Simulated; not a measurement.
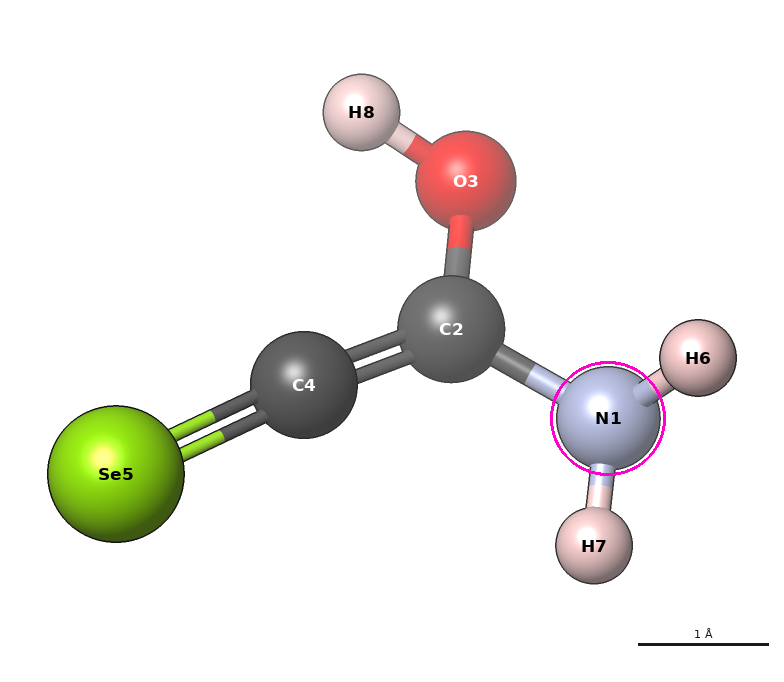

Orthographic view. Depth is shown by fading: the farther an atom, the more it takes the colour of the background. The computed structure is the end point of a PBE-D4/def2-SVP optimisation. No frequency run is at hand to confirm it as a minimum.

Which atoms are bonded to the circled atom?

Answer. The circled atom is N1; it is bonded to C2, H6, H7.

What is the shortest path along bonds from the circled atom to Se5?

Answer. N1–C2–C4–Se5, 3 bonds; through space the two are 3.98 Å apart.

Which atom is nearest the viewer?

Answer. Se5, 1.0 Å in front of the mean position.

Which two atoms are farthest apart in space?

Answer. Se5 and H6, 4.61 Å.

Cost: the run behind this (8 atoms in its input) took 14 s on 4 threads of Intel Xeon Platinum 8488C. The host was shared, so the time is rough. The program was a development build.
